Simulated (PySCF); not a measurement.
## Electronic structure of C$_{6}$H$_{10}$O$_{2}$Si$_{2}$ in real space

Input file:

```
{"job": {"kind": "nmr", "xc": "PBE0", "basis": "pcSseg-1"}, "charge": 0, "multiplicity": 1}
O      2.054370     1.590720    -0.078274
C      2.921344     0.801912     0.213238
C      2.858314    -0.636029    -0.137368
C      1.410469    -1.097064     0.106399
O      1.186781    -2.051143     0.804077
Si     0.071195     0.012496    -0.708476
C     -1.419897    -1.123304    -0.960501
C     -2.568924    -0.792873    -0.381806
C     -2.764921     0.427841     0.463872
Si    -1.127466     1.404722     0.687398
H      3.792727     1.121473     0.809677
H      3.015033    -0.754474    -1.210882
H      3.583623    -1.236394     0.412283
H      0.617777     0.383838    -2.022739
H     -1.372549    -2.025648    -1.553828
H     -3.451726    -1.414292    -0.499866
H     -3.535736     1.047390    -0.001577
H     -3.183240     0.118988     1.424639
H     -1.318241     2.786897     0.239515
H     -0.774080     1.445622     2.113010
```

Command:

```sh
OMP_NUM_THREADS=1 python probes_run.py task.json out
```

Geometry: GFN2-xTB.

All numbers below come from PySCF, PBE0/pcSseg-1, SCF density, gas phase, non-relativistic.

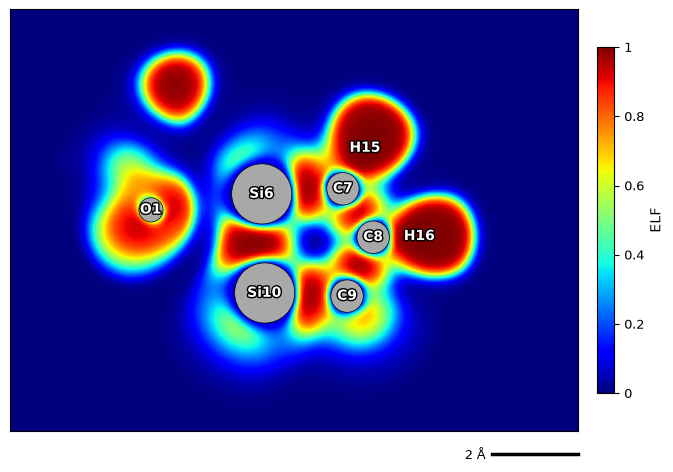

Figure 1. ELF on the plane of atoms C9, C8 and H16. Grey discs cover the atomic cores.

Q: Interpret the plot.

A:
- The section cuts through O, Si, C and H sites.
- C–C (1.33 Å): the ELF peaks at about 0.90 between the atoms (a short, multiple covalent bond).
- C–Si (1.89 Å): the ELF peaks at about 0.95 between the atoms: localised, covalent bonding.
- Si–Si (2.31 Å): the ELF peaks at about 1 between the atoms: a shared electron pair.
- C–H (1.08 Å): the ELF climbs to about 1 towards the hydrogen, as it does in any bond to H (an ordinary covalent bond to hydrogen).
- C–C (1.50 Å): the ELF peaks at about 0.95 between the atoms (a shared electron pair).
- The ELF also peaks beside O1, away from the bonds: lone-pair regions.

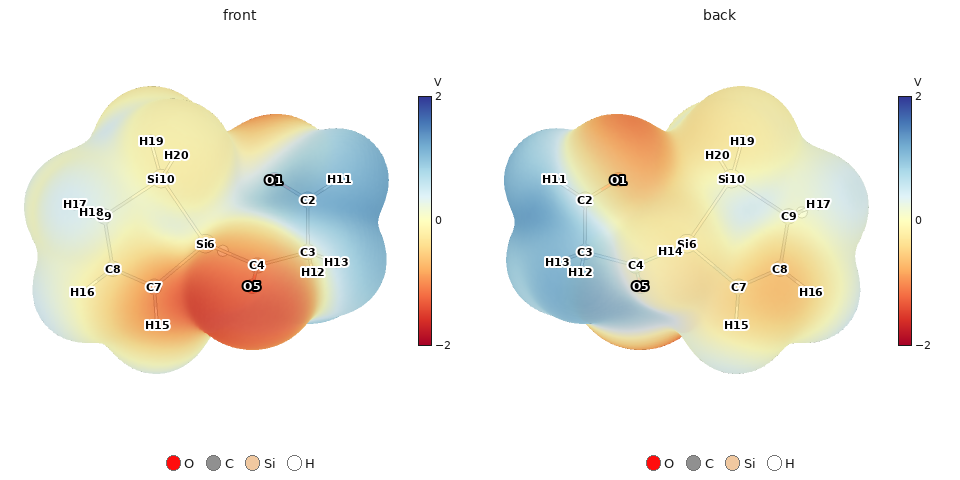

Figure 2. The electrostatic potential painted on the density surface at 0.001 e/bohr³, seen from the front and from behind; the colour scale runs from red (negative) to blue (positive).

Q: Where is the surface potential most negative and most positive?

A: The most negative region (about −1.5 V) lies over O5, the most positive (about +1.2 V) over the C and H atoms. O5 is a likely acceptor of a hydrogen bond.

Q: What dipole moment does the calculation give?

A: Its dipole moment is 2.01 D.

The PBE0/pcSseg-1 NMR shielding run behind this (20 atoms in its input) took 64 s of wall time on one thread of Arm Neoverse V2, with a peak memory of 1 GiB. The host was shared, so the time is rough.
